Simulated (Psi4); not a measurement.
## BH3S2: single-point calculation

- system: BH3S2, SMILES SBS
- method: B3LYP/def2-TZVP, RKS (Psi4 1.11)

The geometry comes from this level: PBE0-D4/def2-TZVP.

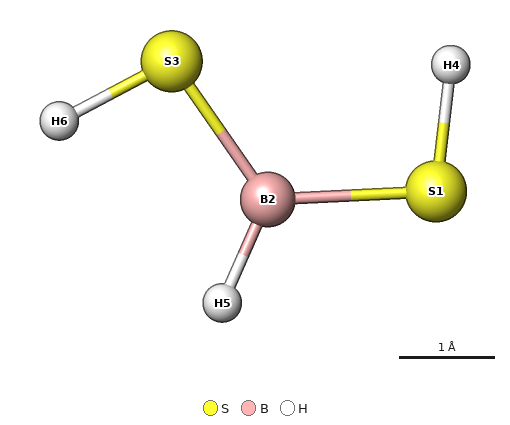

*The structure (ball-and-stick view, seen on its broad side; atoms are numbered from 1 in the order of the input).*

**The input (bh3s2.in)**
```
memory 1.6 GB

molecule {
  S     -1.54938645    -1.14366225    -2.86576967
  B      0.17272097    -0.85717977     0.01681856
  S      0.62946777     2.10666668     1.56809474
  H     -2.16487025     1.30032055    -3.20232989
  H      1.01194834    -2.76315754     0.86454970
  H      1.97967709     1.23606986     3.53152018
  units au
  symmetry c1
}

set globals {
  reference rks
  puream true
  scf_type direct
  dft_radial_points 99
  dft_spherical_points 590
  ints_tolerance 0.0001
  maxiter 60
}

result, w = energy("b3lyp/def2-TZVP", return_wfn=True)
print_variables()
```

Launch command:
```bash
psi4 -n 1 bh3s2.in bh3s2.out
```

**Output**
```
Psi4 1.11 release

   => Loading Basis Set <=

    Name: DEF2-TZVP
    Role: ORBITAL
    Keyword: BASIS

         ---------------------------------------------------------
                                   SCF
                              RKS Reference
                        1 Threads,   1525 MiB Core
         ---------------------------------------------------------

  ==> Geometry <==

    Molecular point group: c1
    Full point group: C1

    Geometry (in Bohr), charge = 0, multiplicity = 1:

       Center              X                  Y                   Z               Mass
    ------------   -----------------  -----------------  -----------------  -----------------
         S           -1.207273141535    -1.414559715439    -2.351500677665    31.972071174400
         B            0.514834278465    -1.128077235439     0.531087552335    11.009305360000
         S            0.971581078465     1.835769214561     2.082363732335    31.972071174400
         H           -1.822756941535     1.029423084561    -2.688060897665     1.007825032230
         H            1.354061648465    -3.034055005439     1.378818692335     1.007825032230
         H            2.321790398465     0.965172394561     4.045789172335     1.007825032230

  Running in c1 symmetry.

  Rotational constants: A =      1.25676  B =      0.10314  C =      0.09532 [cm^-1]
  Rotational constants: A =  37676.83688  B =   3092.03649  C =   2857.52696 [MHz]
  Nuclear repulsion =  119.768715328681608

  Charge       = 0
  Multiplicity = 1
  Electrons    = 40
  Nalpha       = 20
  Nbeta        = 20

  ==> Algorithm <==

  SCF Algorithm Type is DIRECT.
  DIIS enabled.
  MOM disabled.
  Fractional occupation disabled.
  Guess Type is SAD.
  Energy threshold   = 1.00e-06
  Density threshold  = 1.00e-06
  Integral threshold = 1.00e-04

  ==> Primary Basis <==

  Basis Set: DEF2-TZVP
    Blend: DEF2-TZVP
    Number of shells: 49
    Number of basis functions: 123
    Number of Cartesian functions: 138
    Spherical Harmonics?: true
    Max angular momentum: 3

  ==> DFT Potential <==

   => LibXC <=

    Version 7.1.2

   => Composite Functional: B3LYP <=

    B3LYP Hyb-GGA Exchange-Correlation Functional

    Deriv               =              1
    GGA                 =           TRUE
    Meta                =          FALSE

    Exchange Hybrid     =           TRUE
    MP2 Hybrid          =          FALSE

   => Exchange Functionals <=

    0.0800   Slater exchange
    0.7200         Becke 88

   => Exact (HF) Exchange <=

    0.2000               HF

   => Correlation Functionals <=

    0.1900   Vosko, Wilk & Nusair (VWN5_RPA)
    0.8100   Lee, Yang & Parr

   => LibXC Density Thresholds  <==

    XC_HYB_GGA_XC_B3LYP:  1.00E-15

   => Molecular Quadrature <=

    Radial Scheme          =       TREUTLER
    Pruning Scheme         =           NONE
    Nuclear Scheme         =       TREUTLER

    Blocking Scheme        =         OCTREE
    BS radius alpha        =              1
    Pruning alpha          =              1
    Radial Points          =             99
    Spherical Points       =            590
    Total Points           =         334077
    Total Blocks           =           2462
    Max Points             =            256
    Max Functions          =            118
    Weights Tolerance      =       1.00E-15

   => Loading Basis Set <=

    Name: (DEF2-TZVP AUX)
    Role: JKFIT
    Keyword: DF_BASIS_SCF

  Starting with a DF guess...

  ==> Integral Setup <==

  DFHelper Memory: AOs need 0.043 GiB; user supplied 0.173 GiB.
  SCF_SUBTYPE=INCORE selected. In-core MEM_DF algorithm will be used.
  Using in-core AOs.

  ==> MemDFJK: Density-Fitted J/K Matrices <==

    J tasked:                   Yes
    K tasked:                   Yes
    wK tasked:                   No
    Memory [MiB]:               177
    Algorithm:                 Core
    Schwarz Cutoff:           1E-04
    Mask sparsity (%):      11.1177
    Fitting Condition:        1E-10

   => Auxiliary Basis Set <=

  Basis Set: (DEF2-TZVP AUX)
    Blend: DEF2-UNIVERSAL-JKFIT
    Number of shells: 119
    Number of basis functions: 385
    Number of Cartesian functions: 459
    Spherical Harmonics?: true
    Max angular momentum: 4

  Cached 100.0% of DFT collocation blocks in 0.944 [GiB].

  Minimum eigenvalue in the overlap matrix is 1.2178129002E-03.
  Reciprocal condition number of the overlap matrix is 2.0811722635E-04.
    Using symmetric orthogonalization.

  ==> Pre-Iterations <==

  SCF Guess: Superposition of Atomic Densities via on-the-fly atomic UHF (no occupation information).

   -------------------------
    Irrep   Nso     Nmo
   -------------------------
     A        123     123
   -------------------------
    Total     123     123
   -------------------------

  ==> Iterations <==

                           Total Energy        Delta E     RMS |[F,P]|

   @DF-RKS iter SAD:  -822.85467392737803   -8.22855e+02   0.00000e+00
   @DF-RKS iter   1:  -822.98915870292876   -1.34485e-01   5.28619e-03 ADIIS/DIIS
   @DF-RKS iter   2:  -822.92457482650605    6.45839e-02   5.19614e-03 ADIIS/DIIS
   @DF-RKS iter   3:  -823.15230260559872   -2.27728e-01   1.23603e-03 ADIIS/DIIS
   @DF-RKS iter   4:  -823.16483039604918   -1.25278e-02   2.41785e-04 ADIIS/DIIS
   @DF-RKS iter   5:  -823.16526440419830   -4.34008e-04   7.43117e-05 DIIS
   @DF-RKS iter   6:  -823.16531198142161   -4.75772e-05   1.33622e-05 DIIS
   @DF-RKS iter   7:  -823.16531361186037   -1.63044e-06   2.85963e-06 DIIS
   @DF-RKS iter   8:  -823.16531368803237   -7.61720e-08   9.04641e-07 DIIS

  DF guess converged.

  ==> DirectJK: Integral-Direct J/K Matrices <==

    J tasked:                  Yes
    K tasked:                  Yes
    wK tasked:                  No
    Integrals threads:           1
    Screening Type:           CSAM
    Screening Cutoff:        1E-04
    Incremental Fock:           No

   @RKS iter   9:  -823.16600981903355   -8.23166e+02   6.88252e-04 ADIIS/DIIS
   @RKS iter  10:  -823.16739739962190   -1.38758e-03   4.49196e-05 DIIS
   @RKS iter  11:  -823.16740349950499   -6.09988e-06   5.48864e-06 DIIS
   @RKS iter  12:  -823.16740347130997    2.81950e-08   5.20490e-06 DIIS
   @RKS iter  13:  -823.16740371919423   -2.47884e-07   8.55557e-07 DIIS
  Energy and wave function converged.

  ==> Post-Iterations <==

   Electrons on quadrature grid:
      Ntotal   =   39.9999999447 ; deviation = -5.531e-08

    Orbital Energies [Eh]
    ---------------------

    Doubly Occupied:

       1A    -88.868199     2A    -88.866923     3A     -7.947514
       4A     -7.946145     5A     -6.788764     6A     -5.909869
       7A     -5.908519     8A     -5.905804     9A     -5.904363
      10A     -5.903904    11A     -5.902534    12A     -0.773046
      13A     -0.736980    14A     -0.504926    15A     -0.454770
      16A     -0.403892    17A     -0.345467    18A     -0.332659
      19A     -0.321595    20A     -0.268957

    Virtual:

      21A     -0.040046    22A     -0.007061    23A      0.015841
      24A      0.057393    25A      0.072701    26A      0.084631
      27A      0.114761    28A      0.133420    29A      0.136099
      30A      0.168561    31A      0.205329    32A      0.227150
      33A      0.248748    34A      0.254017    35A      0.254067
      36A      0.262082    37A      0.305597    38A      0.329588
      39A      0.363470    40A      0.384354    41A      0.387777
      42A      0.422220    43A      0.442722    44A      0.491720
      45A      0.497015    46A      0.529367    47A      0.575450
      48A      0.598350    49A      0.638106    50A      0.641738
      51A      0.671941    52A      0.750933    53A      0.767448
      54A      0.779281    55A      0.800556    56A      0.827651
      57A      0.934851    58A      0.966644    59A      1.054734
      60A      1.078158    61A      1.325160    62A      1.333147
      63A      1.344218    64A      1.371862    65A      1.396611
      66A      1.400572    67A      1.453865    68A      1.454039
      69A      1.470678    70A      1.479635    71A      1.491355
      72A      1.500900    73A      1.517197    74A      1.520205
      75A      1.599642    76A      1.615410    77A      1.690612
      78A      1.699590    79A      1.724541    80A      1.728272
      81A      1.731396    82A      1.760106    83A      1.769798
      84A      1.795275    85A      1.801954    86A      1.814062
      87A      1.832847    88A      1.866979    89A      1.880054
      90A      1.955143    91A      2.046416    92A      2.047369
      93A      2.072472    94A      2.078442    95A      2.149221
      96A      2.170790    97A      2.174866    98A      2.292490
      99A      2.380143   100A      2.452559   101A      2.482742
     102A      2.500303   103A      2.569355   104A      2.599879
     105A      2.613621   106A      2.643259   107A      2.665971
     108A      2.718241   109A      2.788642   110A      2.875891
     111A      2.981985   112A      3.087879   113A      3.123177
     114A      3.272305   115A      8.827387   116A      8.848520
     117A      8.907924   118A      9.047803   119A      9.358306
     120A      9.371088   121A     14.300117   122A     19.021087
     123A     19.050830

    Final Occupation by Irrep:
              A
    DOCC [    20 ]
    NA   [    20 ]
    NB   [    20 ]

  @RKS Final Energy:  -823.16740371919423

   => Energetics <=

    Nuclear Repulsion Energy =            119.7687153286816084
    One-Electron Energy =               -1373.4041032256554900
    Two-Electron Energy =                 476.0900300581989200
    DFT Exchange-Correlation Energy =     -45.6220458804191225
    Empirical Dispersion Energy =           0.0000000000000000
    VV10 Nonlocal Energy =                  0.0000000000000000
    Total Energy =                       -823.1674037191942261

Computation Completed

Properties will be evaluated at   0.000000,   0.000000,   0.000000 [a0]

Properties computed using the SCF density matrix

 Multipole Moments:

 ------------------------------------------------------------------------------------
     Multipole            Electronic (a.u.)      Nuclear  (a.u.)        Total (a.u.)
 ------------------------------------------------------------------------------------

 L = 1.  Multiply by 2.5417464519 to convert [e a0] to [Debye]
 Dipole X            :         -0.5372821            0.6561935            0.1189114
 Dipole Y            :          0.0949878            0.0595063            0.1544941
 Dipole Z            :         -0.8498409            1.0857936            0.2359527
 Magnitude           :                                                    0.3060752

 ------------------------------------------------------------------------------------

	total time  =         16 seconds =       0.27 minutes

  Variable Map:
  ----------------------------------------------------------------------------
  "CURRENT ENERGY"              =>    -823.167403719194
  "CURRENT REFERENCE ENERGY"    =>    -823.167403719194
  "DD SOLVATION ENERGY"         =>       0.000000000000
  "DFT FUNCTIONAL TOTAL ENERGY" =>    -823.167403719194
  "DFT TOTAL ENERGY"            =>    -823.167403719194
  "DFT VV10 ENERGY"             =>       0.000000000000
  "DFT XC ENERGY"               =>     -45.622045880419
  "GRID ELECTRONS ALPHA"        =>      19.999999972347
  "GRID ELECTRONS BETA"         =>      19.999999972347
  "GRID ELECTRONS TOTAL"        =>      39.999999944695
  "NUCLEAR REPULSION ENERGY"    =>     119.768715328682
  "ONE-ELECTRON ENERGY"         =>   -1373.404103225655
  "PCM POLARIZATION ENERGY"     =>       0.000000000000
  "PE ENERGY"                   =>       0.000000000000
  "SCF ITERATION ENERGY"        =>    -823.167403719194
  "SCF ITERATIONS"              =>      13.000000000000
  "SCF TOTAL ENERGY"            =>    -823.167403719194
  "TWO-ELECTRON ENERGY"         =>     476.090030058199
  "XC GRID RADIAL POINTS"       =>      99.000000000000
  "XC GRID SPHERICAL POINTS"    =>     590.000000000000
  "XC GRID TOTAL POINTS"        =>  334077.000000000000

  Array Variable Map:
  ----------------------------------------------------------------------------
  "CURRENT DIPOLE"              =>       0.118911394876 ... 0.235952670317 1 by 3
  "SCF DIPOLE"                  =>       0.118911394876 ... 0.235952670317 1 by 3
  "SCF TOTAL ENERGIES"          =>    -823.166009819034 ... -823.167403719194 1 by 5

    Psi4 run time: 0:00:15.68
```

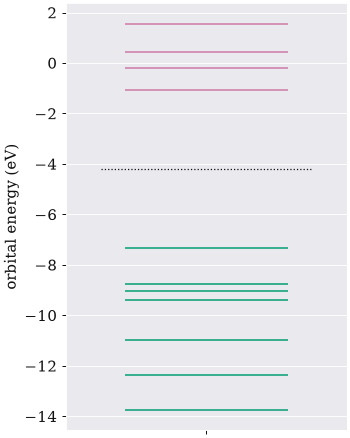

*Orbital energies near the frontier; the dotted line parts filled from empty levels, and levels within 0.02 eV of each other stand side by side.*

Highest filled −7.32 eV, lowest empty −1.09 eV, 6.23 eV apart.

**Key numbers**

- outcome: converged
- total energy: −823.167404 hartree
- basis functions: 123
- HOMO: −7.32 eV
- LUMO: −1.09 eV
- dipole moment: 0.78 D
- hardware: 1 thread of Intel Xeon (Emerald Rapids), 16 GiB of memory available, shared host
- wall time: 17 s
- peak memory: 1.2 GiB

**Remarks**

These settings are looser than, or depart from, a standard set-up, so the numbers are not reference values for this system.
